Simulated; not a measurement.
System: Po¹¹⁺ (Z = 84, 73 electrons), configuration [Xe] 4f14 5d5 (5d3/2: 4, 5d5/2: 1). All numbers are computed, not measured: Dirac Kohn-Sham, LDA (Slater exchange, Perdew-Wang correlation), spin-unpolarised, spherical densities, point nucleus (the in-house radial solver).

```
Z 84
configuration [Xe] 4f14 5d5
relativity Dirac
functional lda,pw
spin unpolarised
j_filling energy
nucleus point
c 137.035999084
```

Wanted: the radial probability densities P² (large components) of 4f5/2 and 5s.

4f5/2: outer maximum at 0.331 bohr, ⟨r⟩ = 0.423 bohr, 0 nodes, eigenvalue −360.9 eV; 5s: outer maximum at 0.747 bohr, ⟨r⟩ = 0.791 bohr, 4 nodes, eigenvalue −349.5 eV.

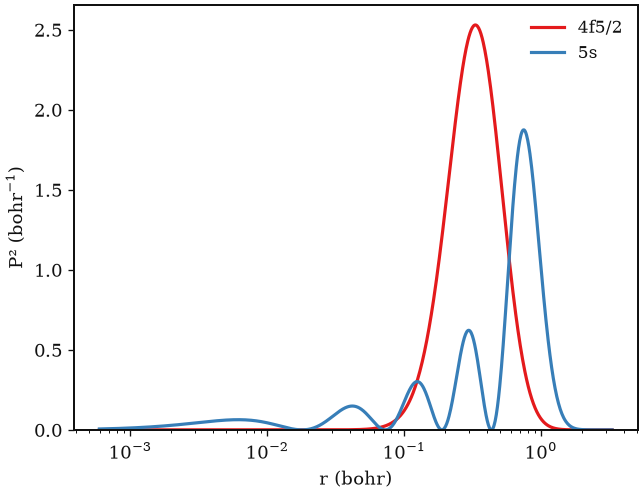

Run time: the run behind this took 0.23 s of wall time on one thread (processor not recorded).
